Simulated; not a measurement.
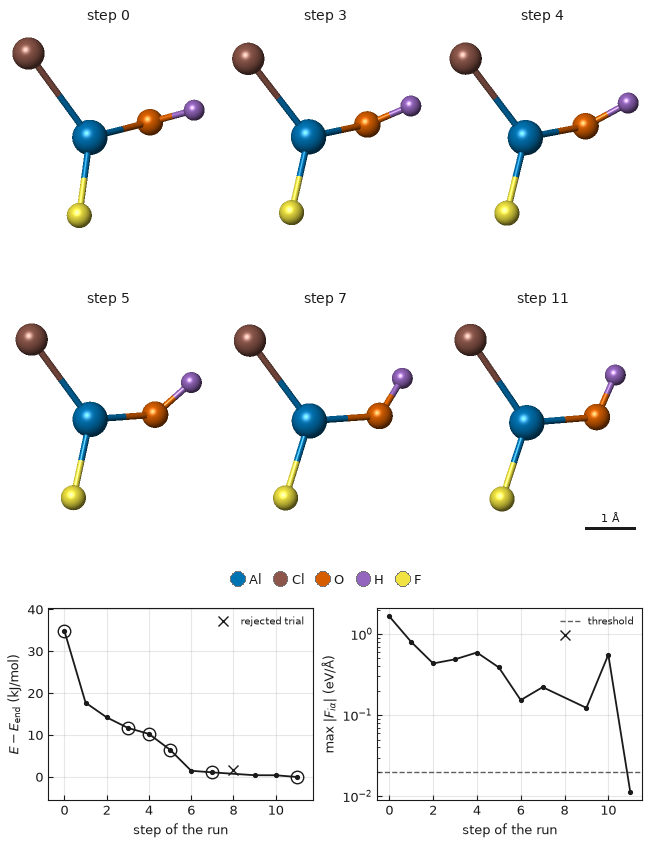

Frames of a relaxation of AlHOClF, marked on the history of the run. Style: ball-and-stick. Shown at a tilt.

The run prepares the start of a later molecular dynamics calculation, from a guessed geometry.

Theory: RKS BLYP/def2-SVP. Settings: no spin polarisation; force threshold 0.02 eV/Å; at most 40 steps.

Q: Describe the path.

A: The energy falls by 34.9 kJ/mol in 10 accepted moves (11 points after the start). Largest force component: 1.7 eV/Å at the start, 0.011 eV/Å at the end. The line search rejected the trial step at point 8 of the run, counted from 0. The largest move after the best rigid fit is that of the H atom, 0.56 Å. By element the largest moves are H 0.56 Å, O 0.53 Å, F 0.24 Å, Cl 0.19 Å, Al 0.11 Å. Near-neighbour distances that change, for instance: Al–Cl 2.230 → 2.104 Å, Al–O 1.780 → 1.703 Å, H–O 1.010 → 0.972 Å, Al–F 1.690 → 1.667 Å. Among the angles between lasting bonds that change: Al–O–H 109.5° → 123.7°, Cl–Al–O 120.0° → 124.0°, O–Al–F 120.0° → 117.3°. Among other motions, groups turn about Al–O by about 90°. The run took 18 s on 1 thread of AMD EPYC 7R43 64-Core Processor (Zen 3), on a shared host, peak memory 0.16 GiB. From step 0 to 3: Cl and H atoms move most (0.13 Å), energy −23.1 kJ/mol. From step 3 to 4: the H atom moves most (0.07 Å), energy −1.45 kJ/mol. From step 4 to 5: the O atom moves most (0.18 Å), energy −3.78 kJ/mol. From step 5 to 7: the O atom moves most (0.22 Å), energy −5.40 kJ/mol. From step 7 to 11: the H atom moves most (0.11 Å), energy −1.10 kJ/mol.

| step | E − E(0), kJ/mol | largest force component, eV/Å | note |
| --- | --- | --- | --- |
| 0 | 0.00 | 1.6516 |  |
| 1 | -17.11 | 0.7996 |  |
| 2 | -20.62 | 0.4345 |  |
| 3 | -23.13 | 0.4884 |  |
| 4 | -24.58 | 0.5926 |  |
| 5 | -28.36 | 0.3882 |  |
| 6 | -33.38 | 0.1534 |  |
| 7 | -33.76 | 0.2216 |  |
| 8 | -33.21 | 0.9692 | rejected |
| 9 | -34.44 | 0.1230 |  |
| 10 | -34.45 | 0.5566 |  |
| 11 | -34.86 | 0.0114 |  |
